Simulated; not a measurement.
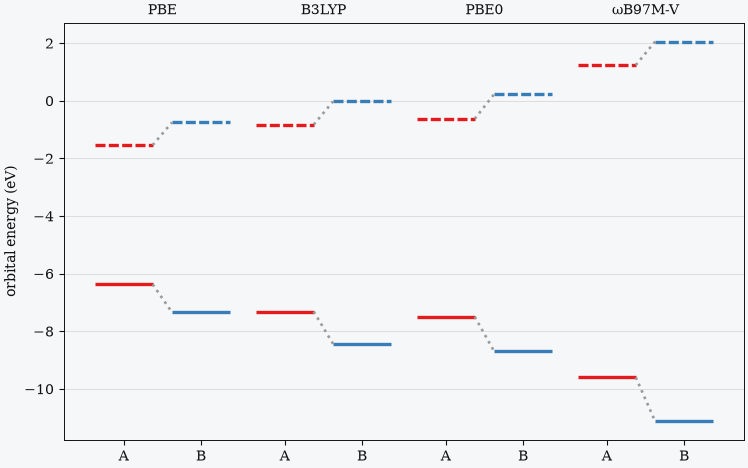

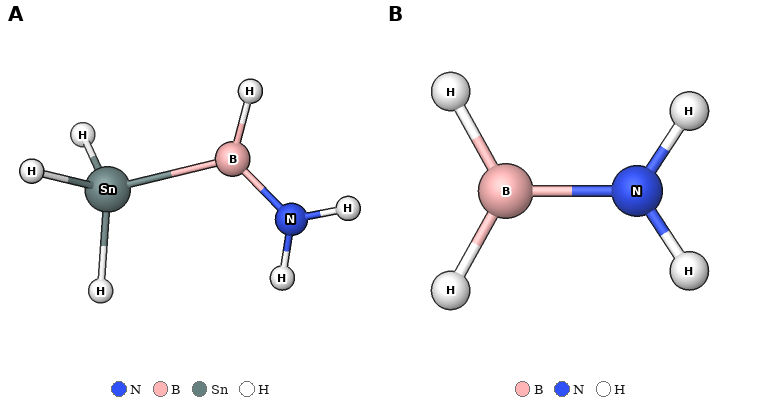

One change: A, BSnNH₆ (SMILES N[BH][SnH3]), becomes B, BNH₄ (SMILES BN). SnH₃ on B is replaced by H. HOMO (solid) and LUMO (dashed) computed in def2-TZVPP at PBE0-D4/def2-TZVP geometries, both minima by their frequencies, gas phase. Empty levels above zero depend strongly on the basis.

What does the change do to HOMO and LUMO?

PBE: the HOMO falls by 0.97 eV, the LUMO rises by 0.79 eV, and the separation goes from 4.83 to 6.59 eV. B3LYP: the HOMO falls by 1.12 eV, the LUMO rises by 0.80 eV, and the separation goes from 6.49 to 8.41 eV. PBE0: the HOMO falls by 1.20 eV, the LUMO rises by 0.85 eV, and the separation goes from 6.87 to 8.92 eV. ωB97M-V: the HOMO falls by 1.52 eV, the LUMO rises by 0.82 eV, and the separation goes from 10.84 to 13.18 eV.

Do the functionals agree on the effect?

They agree on the direction for both levels; the HOMO shift lies between −1.52 and −0.97 eV and the LUMO shift between 0.79 and 0.85 eV, while the separations themselves differ by up to 6.6 eV between functionals.

Caveats: core potentials past krypton; spin-orbit coupling is left out, and with Sn it can shift these values.
